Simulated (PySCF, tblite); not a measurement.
# C₂H₄Cl₂F₂Ga₂: geometry, infrared bands and NMR shifts

Aim: predict the infrared bands and NMR shifts of C₂H₄Cl₂F₂Ga₂ (`C=[CH][GaH-]1[Cl+][Ga-]([F])([F])[Cl+]1`).

The runs use tblite 0.8.0 and PySCF 2.14.0, with density-fitted response routines of our own; the level of theory stands in each step. All values are computed, except where a source is named. Atoms are numbered from 0 throughout.

## 1. The molecule as given

12 atoms, charge 0, multiplicity 1; geometry from: force field or distance geometry start.

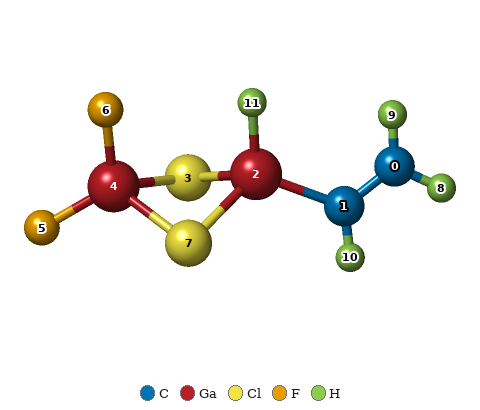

As it starts; carbon blue, gallium red, chlorine yellow, fluorine amber, hydrogen green, atoms numbered; sticks join atoms by distance.

## 2. Geometry optimisation with GFN2-xTB

What the job is given:

```
{"job": {"kind": "relax", "xc": "GFN2-xTB", "basis": "xTB"}, "charge": 0, "multiplicity": 1}
C     -2.865200    -0.084600     0.351000
C     -1.798800    -0.526100    -0.292800
Ga    -0.010600     0.217300     0.062000
Cl     1.392900    -1.146000     1.065000
Ga     2.928500     0.049200     0.016400
F      4.438800    -0.774100    -0.356900
F      3.032200     1.654600     0.781200
Cl     1.430000     0.151300    -1.605700
H     -3.811500    -0.558800     0.102200
H     -2.864000     0.707600     1.088500
H     -1.881000    -1.331000    -1.010400
H      0.009900     1.640000     0.832400
```

Started as:

```
$ OMP_NUM_THREADS=1 python probes_run.py task.json out
```

This one command runs all jobs of the session in turn.

Standard output:

```text
step      E/eV     max force
  0    -748.25439    1.478
  1    -748.34432    1.061
  2    -748.45253    0.770
  3    -748.47278    0.462
  4    -748.48988    0.370
  5    -748.51712    0.367
  6    -748.52915    0.269
  7    -748.53653    0.241
  8    -748.54340    0.242
  9    -748.55283    0.304
 10    -748.56337    0.303
 11    -748.57387    0.363
 12    -748.58356    0.404
 13    -748.59172    0.321
 14    -748.59907    0.258
 15    -748.60614    0.281
 16    -748.61193    0.253
 17    -748.61768    0.217
 18    -748.62482    0.251
 19    -748.63324    0.242
 20    -748.64313    0.272
 21    -748.65619    0.379
 22    -748.67308    0.397
 23    -748.68814    0.407
 24    -748.69558    0.229
 25    -748.69909    0.175
 26    -748.70118    0.158
 27    -748.70303    0.155
 28    -748.70583    0.156
 29    -748.70969    0.162
 30    -748.71326    0.195
 31    -748.71764    0.264
 32    -748.72196    0.233
 33    -748.72555    0.133
 34    -748.72835    0.156
 35    -748.73151    0.195
 36    -748.73506    0.206
 37    -748.73818    0.178
 38    -748.74077    0.145
 39    -748.74339    0.126
 40    -748.74576    0.122
 41    -748.74758    0.118
 42    -748.74918    0.119
 43    -748.75105    0.147
 44    -748.75377    0.157
 45    -748.75799    0.161
 46    -748.76267    0.204
 47    -748.76768    0.187
 48    -748.77254    0.204
 49    -748.77507    0.190
 50    -748.77858    0.167
 51    -748.78178    0.167
 52    -748.78599    0.162
 53    -748.78860    0.168
 54    -748.79279    0.174
 55    -748.79677    0.163
 56    -748.80113    0.142
 57    -748.80370    0.195
 58    -748.80566    0.163
 59    -748.80792    0.094
 60    -748.81184    0.188
 61    -748.81320    0.106
 62    -748.81422    0.088
 63    -748.81490    0.058
 64    -748.81543    0.070
 65    -748.81612    0.099
 66    -748.81687    0.090
 67    -748.81742    0.067
 68    -748.81788    0.075
 69    -748.81831    0.067
 70    -748.81878    0.067
 71    -748.81913    0.048
 72    -748.81927    0.041
 73    -748.81938    0.028
 74    -748.81946    0.021
 75    -748.81950    0.023
 76    -748.81955    0.029
 77    -748.81959    0.022
 78    -748.81963    0.016
 79    -748.81965    0.016
 80    -748.81968    0.022
 81    -748.81974    0.032
 82    -748.81981    0.036
 83    -748.81989    0.027
 84    -748.81994    0.018
 85    -748.81998    0.018
 86    -748.82004    0.022
 87    -748.82012    0.028
 88    -748.82022    0.031
 89    -748.82032    0.033
 90    -748.82038    0.029
 91    -748.82043    0.023
 92    -748.82047    0.012
 93    -748.82049    0.008
```

The steps of the relaxation: (not every step is listed)

| step | energy from step 0 (eV) | largest force (eV/Å) |
| --- | --- | --- |
| 0 | 0.0000 | 1.4778 |
| 1 | -0.0899 | 1.0610 |
| 2 | -0.1981 | 0.7698 |
| 3 | -0.2184 | 0.4615 |
| 4 | -0.2355 | 0.3699 |
| 5 | -0.2627 | 0.3671 |
| 6 | -0.2748 | 0.2692 |
| 7 | -0.2821 | 0.2407 |
| 8 | -0.2890 | 0.2424 |
| 16 | -0.3575 | 0.2529 |
| 24 | -0.4412 | 0.2292 |
| 32 | -0.4676 | 0.2333 |
| 40 | -0.4914 | 0.1223 |
| 48 | -0.5182 | 0.2040 |
| 56 | -0.5467 | 0.1416 |
| 64 | -0.5610 | 0.0697 |
| 72 | -0.5649 | 0.0412 |
| 80 | -0.5653 | 0.0222 |
| 88 | -0.5658 | 0.0312 |
| 89 | -0.5659 | 0.0326 |
| 90 | -0.5660 | 0.0290 |
| 91 | -0.5660 | 0.0231 |
| 92 | -0.5661 | 0.0121 |
| 93 | -0.5661 | 0.0081 |

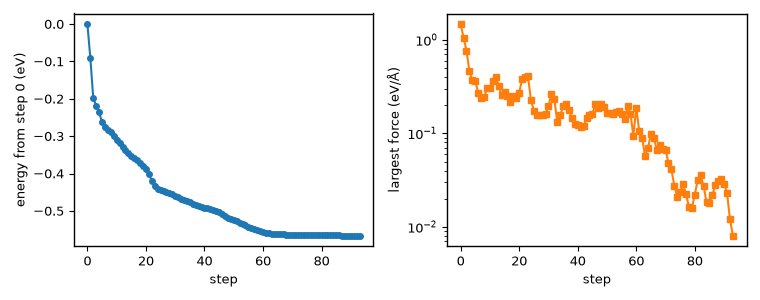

Energy and largest force along the relaxation.

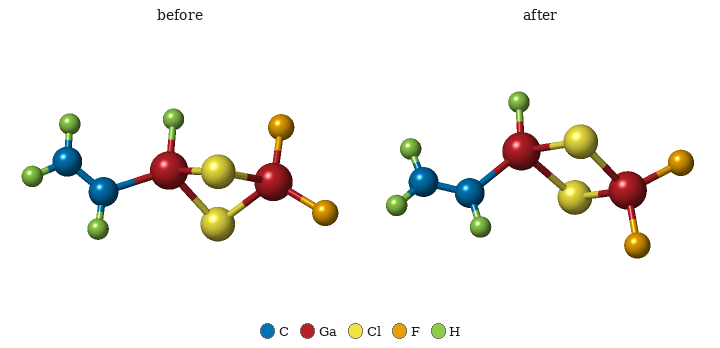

The geometry before (left) and after (right).

Distances of close pairs at the start and the end, largest changes first:

| bond | before (Å) | after (Å) | change (Å) |
| --- | --- | --- | --- |
| Ga2–Cl3 | 2.199 | 2.330 | +0.131 |
| Ga2–Cl7 | 2.205 | 2.323 | +0.118 |
| Ga2–H11 | 1.618 | 1.562 | -0.056 |
| Ga4–F6 | 1.781 | 1.744 | -0.037 |
| C1–Ga2 | 1.969 | 2.002 | +0.033 |
| Ga4–Cl7 | 2.211 | 2.229 | +0.019 |
| Ga4–F5 | 1.760 | 1.746 | -0.015 |
| Cl3–Ga4 | 2.210 | 2.225 | +0.014 |

The final coordinates are the input of the step that follows.

## 3. Vibrational analysis with GFN2-xTB

What the job is given:

```
{"job": {"kind": "ir", "xc": "GFN2-xTB", "basis": "xTB"}, "charge": 0, "multiplicity": 1}
C     -2.878546    -0.423503     0.052109
C     -1.567336    -0.538770    -0.142109
Ga    -0.209552     0.801354     0.464044
Cl     1.457507    -0.295194     1.667179
Ga     2.834422    -0.035420    -0.060818
F      3.215745    -1.531223    -0.875931
F      4.266540     0.862319     0.370197
Cl     1.346249     1.146390    -1.226162
H     -3.581527    -1.173634    -0.285102
H     -3.304587     0.432416     0.557621
H     -1.199479    -1.428497    -0.659980
H     -0.378236     2.183077     1.171802
```

Standard output:

```text
mode    cm-1     km/mol
  1      27.2      0.59
  2      34.6      0.02
  3      50.3      0.02
  4      70.5      0.25
  5      86.9      0.89
  6      88.4      8.53
  7      99.8     17.63
  8     107.5      4.98
  9     133.7     22.27
 10     203.4     18.26
 11     214.9     17.08
 12     249.2     63.40
 13     257.5     41.98
 14     281.1      4.14
 15     419.0     13.10
 16     454.6     82.71
 17     461.7    184.24
 18     484.7     25.63
 19     489.5    147.71
 20     539.4    128.36
 21     922.6     16.85
 22     979.3     11.26
 23    1020.1     17.38
 24    1223.0     15.48
 25    1390.2      7.44
 26    1603.6     94.31
 27    1653.4    214.89
 28    2910.0     15.47
 29    3041.7     13.66
 30    3065.4     21.07
```

Which atoms move in the most intense modes:

| cm⁻¹ | km/mol | atoms |
| --- | --- | --- |
| 249 | 63.4 | Ga2 34 %, Cl7 20 %, Cl3 20 % |
| 258 | 42.0 | Cl7 35 %, Cl3 28 %, Ga4 27 % |
| 455 | 82.7 | F5 43 %, F6 38 %, Ga4 18 % |
| 462 | 184.2 | H11 85 % |
| 490 | 147.7 | C1 33 %, H11 20 %, Ga2 17 % |
| 539 | 128.4 | H11 70 %, C1 22 % |
| 1604 | 94.3 | C0 35 %, H11 30 %, C1 27 % |
| 1653 | 214.9 | H11 68 %, C1 15 %, C0 14 % |

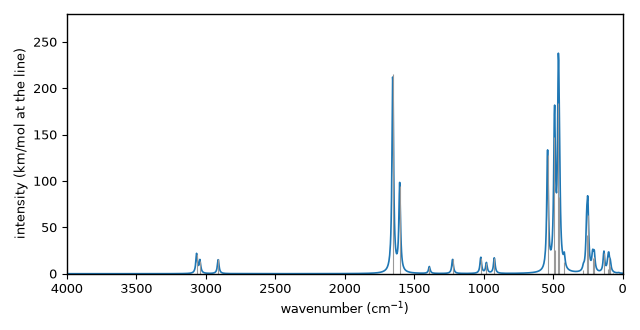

The infrared spectrum from these modes, unscaled. Lines are broadened to a width of 14 cm⁻¹ (Lorentzian).

## 4. Shielding tensors: PBE0/pcSseg-1

Settings changed since step 3:

```diff
@@ -1,2 +1,2 @@
-{"job": {"kind": "ir", "xc": "GFN2-xTB", "basis": "xTB"}, "charge": 0, "multiplicity": 1}
+{"job": {"kind": "nmr", "xc": "PBE0", "basis": "pcSseg-1"}, "charge": 0, "multiplicity": 1}
 C     -2.878546    -0.423503     0.052109
```

With the program's defaults for keys left out, this is: GIAO PBE0/pcSseg-1 NMR shielding, non-relativistic, gas phase.

Standard output:

```text
coarse grid: 58312 points
cycle   1  E = -5046.7537725925  dE = -3.596e-01  |g| = 1.648e+00  |ddm| = 3.649e+00
cycle   2  E = -5046.2358835686  dE =  5.179e-01  |g| = 2.491e+00  |ddm| = 2.412e+00
cycle   3  E = -5047.0289462886  dE = -7.931e-01  |g| = 3.273e-01  |ddm| = 1.705e+00
cycle   4  E = -5047.0436078822  dE = -1.466e-02  |g| = 1.056e-01  |ddm| = 2.315e-01
cycle   5  E = -5047.0447989866  dE = -1.191e-03  |g| = 1.640e-02  |ddm| = 5.882e-02
cycle   6  E = -5047.0448356290  dE = -3.664e-05  |g| = 5.593e-03  |ddm| = 1.344e-02
cycle   7  E = -5047.0448394064  dE = -3.777e-06  |g| = 1.895e-03  |ddm| = 4.397e-03
final grid: 117184 points
cycle   8  E = -5047.0448883937  dE =  1.526e-06  |g| = 3.162e-03  |ddm| = 4.023e-03
cycle   9  E = -5047.0448828105  dE =  5.583e-06  |g| = 5.613e-03  |ddm| = 6.560e-03
cycle  10  E = -5047.0448909582  dE = -8.148e-06  |g| = 2.480e-04  |ddm| = 4.165e-03
cycle  11  E = -5047.0448909720  dE = -1.377e-08  |g| = 3.943e-05  |ddm| = 2.213e-04
cycle  12  E = -5047.0448909722  dE = -2.237e-10  |g| = 6.673e-06  |ddm| = 2.695e-05
converged SCF energy = -5047.0448909722

GIAO shielding tensors (ppm)
atom      isotropic    diamagn.    paramagn.     s11        s22        s33       span
  0 C       39.959     253.144    -213.185    -87.528     44.060    163.345    250.873
  1 C       36.692     261.662    -224.970    -74.891     26.496    158.472    233.363
  2 Ga    1478.254    2637.493   -1159.239   1305.273   1322.875   1806.614    501.342
  3 Cl     877.391    1150.510    -273.119    695.330    919.509   1017.333    322.003
  4 Ga    1578.983    2638.927   -1059.944   1433.272   1574.291   1729.386    296.114
  5 F      345.848     477.240    -131.392    295.444    320.718    421.383    125.939
  6 F      348.843     474.789    -125.946    300.007    323.048    423.474    123.468
  7 Cl     878.571    1150.617    -272.046    697.218    919.113   1019.383    322.165
  8 H       24.775      28.306      -3.531     21.397     23.841     29.087      7.691
  9 H       25.338      30.275      -4.937     20.924     23.896     31.194     10.270
 10 H       24.821      32.919      -8.098     21.450     23.056     29.959      8.509
 11 H       25.983      27.740      -1.756     19.604     20.607     37.739     18.134
```

Run time: 85 s. Hardware: 1 thread of Arm Neoverse N1, shared host; peak memory 0.96 GiB.

The references, computed at this level on geometries of the same kind, shield at (ppm): 1H TMS 31.72, 13C TMS 186.9, 19F CFCl3 170.9, 35Cl HCl 950. Their shielding less the atom's gives the shift. The references are single molecules in the gas phase, so shifts against H2O, NH3, PH3, H3PO4 or CFCl3 are not on the usual liquid scales and can be off by tens of ppm. Atoms listed in one row are averaged.

| atoms | environment | σ (ppm) | δ (ppm) |
| --- | --- | --- | --- |
| C1 | alkene CH | 36.7 | 150.2 |
| C0 | terminal =CH2 carbon | 40.0 | 147.0 |
| H8 | hydrogen on a terminal =CH2 carbon | 24.77 | 6.94 |
| H10 | hydrogen on an alkene CH | 24.82 | 6.90 |
| H9 | hydrogen on a terminal =CH2 carbon | 25.34 | 6.38 |
| H11 | hydrogen on a Ga bonded to C, 2 Cl, in a 4-membered ring | 25.98 | 5.73 |
| Ga2 | Ga bonded to C, 2 Cl, H, in a 4-membered ring | 1478 | – |
| Ga4 | Ga bonded to 2 Cl, 2 F, in a 4-membered ring | 1579 | – |
| Cl3, Cl7 | chlorine bonded to 2 Ga, in a 4-membered ring | 878 | 72 |
| F5 | fluorine bonded to Ga | 345.8 | -174.9 |
| F6 | fluorine bonded to Ga | 348.8 | -177.9 |

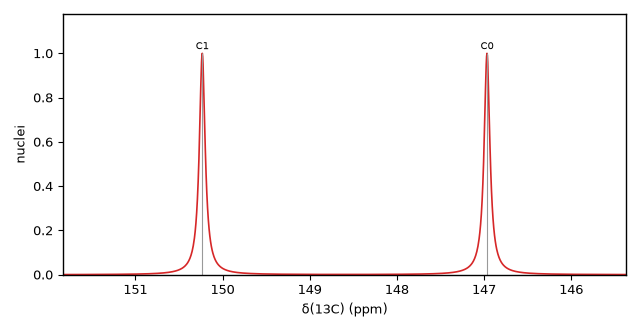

13C lines at the computed shifts, without couplings. Lines are broadened to a width of 0.08 ppm (Lorentzian).

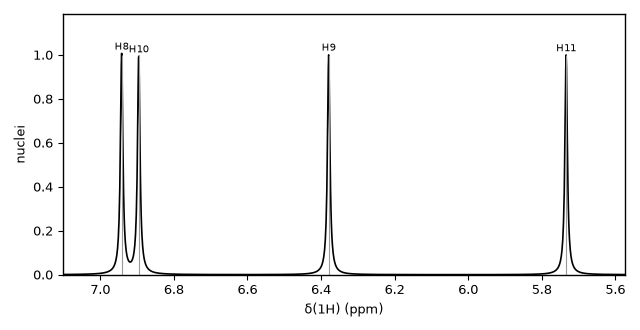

1H lines at the computed shifts, without couplings. Lines are broadened to a width of 0.01 ppm (Lorentzian).

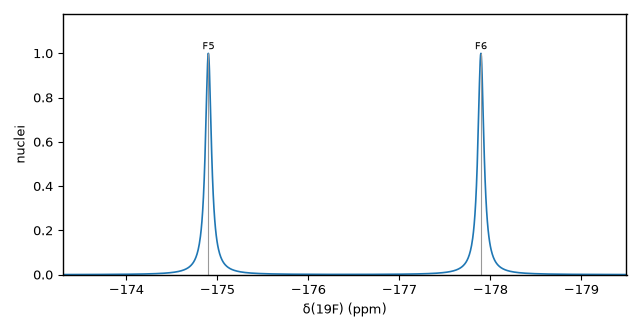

19F lines at the computed shifts, without couplings. Lines are broadened to a width of 0.08 ppm (Lorentzian).

The run also stored atomic charges by several schemes (e):

| atoms | Mulliken | IAO | Hirshfeld | ESP fit |
| --- | --- | --- | --- | --- |
| C0 | -0.13 | -0.26 | -0.08 | -0.35 |
| C1 | -0.57 | -0.41 | -0.17 | -0.17 |
| Ga2 | 0.82 | 0.59 | 0.37 | 0.48 |
| Cl3, Cl7 | -0.35 | -0.18 | -0.04 | -0.16 |
| Ga4 | 1.22 | 1.15 | 0.53 | 0.88 |
| F5 | -0.48 | -0.53 | -0.30 | -0.40 |
| F6 | -0.48 | -0.53 | -0.30 | -0.40 |

Mulliken charges:

| atom | value (e) |
| --- | --- |
| C0 | -0.13 |
| C1 | -0.57 |
| Ga2 | 0.82 |
| Cl3 | -0.35 |
| Ga4 | 1.22 |
| F5 | -0.48 |
| F6 | -0.48 |
| Cl7 | -0.35 |
| H8 | 0.13 |
| H9 | 0.12 |
| H10 | 0.13 |
| H11 | -0.06 |

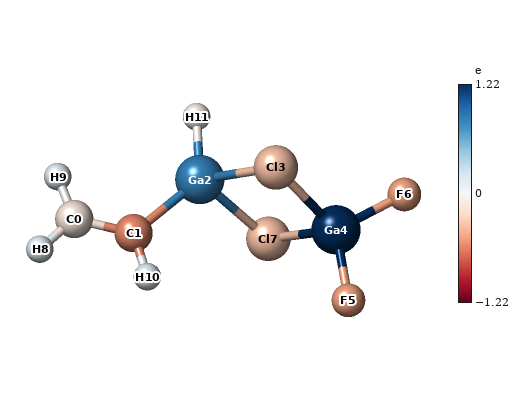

Mulliken charges, as colours on the atoms.

Mayer bond orders: C0–C1 1.96, C1–Ga2 0.82, Ga2–Cl3 0.44, Cl3–Ga4 0.56, Ga4–F5 0.87, Ga4–F6 0.87, Ga4–Cl7 0.56, Cl7–Ga2 0.45.

## 5. What came out

| quantity | value |
| --- | --- |
| strongest single infrared mode (GFN2-xTB) | 1653 cm⁻¹, 215 km/mol |
| zero-point energy (GFN2-xTB) | 32.3 kcal/mol |
| 13C shifts against TMS (PBE0/pcSseg-1) | 150.2, 147.0 ppm |
| 1H shifts against TMS (PBE0/pcSseg-1) | 6.94, 6.90, 6.38, 5.73 ppm |
| 35Cl shifts against HCl (PBE0/pcSseg-1, means over atoms taken as alike) | 72 ppm |
| 19F shifts against CFCl3 (PBE0/pcSseg-1) | -174.9, -177.9 ppm |
| shieldings of Ga (PBE0/pcSseg-1) | Ga2 1478.3, Ga4 1579.0 ppm |

Relaxing lowered the energy by 0.566 eV in 93 steps; the close pair that moved most is Ga2–Cl3, from 2.199 to 2.330 Å. No mode is imaginary among the 30: a minimum at this level. The strongest single mode, at 1653 cm⁻¹, moves mainly H11. Unscaled tight-binding wavenumbers are off by several per cent, some by more. Its intensities can rank the bands wrongly. C1 (alkene CH) lies farthest downfield among carbon, at 150.2 ppm; the olefinic region. At PBE0/pcSseg-1: The largest span, 501 ppm, is at Ga2, where the paramagnetic term is -1159 ppm. Spin-orbit coupling is left out, which matters for shieldings and couplings at and beside the heavy atoms.
